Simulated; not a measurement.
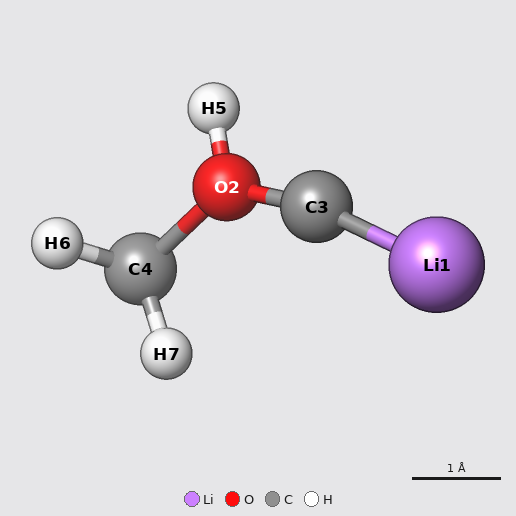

The atoms are numbered. Computed geometry: PBE0-D4/def2-TZVP optimisation. No frequency run is at hand to confirm it as a minimum.

Give these bond angles: C3–O2–C4, C3–O2–H5, C4–O2–H5, Li1–C3–O2, O2–C4–H6, O2–C4–H7, H6–C4–H7.

```json
{"angle": "C3–O2–C4", "degrees": "133.9"}
{"angle": "C3–O2–H5", "degrees": "119.6"}
{"angle": "C4–O2–H5", "degrees": "104.4"}
{"angle": "Li1–C3–O2", "degrees": "168.6"}
{"angle": "O2–C4–H6", "degrees": "98.8"}
{"angle": "O2–C4–H7", "degrees": "98.5"}
{"angle": "H6–C4–H7", "degrees": "107.3"}
```

Timing: the PBE0-D4/def2-TZVP run behind this (7 atoms in its input) took 25 s of wall time on 2 threads of Arm Neoverse V2. The host was shared, and the program was a development build.
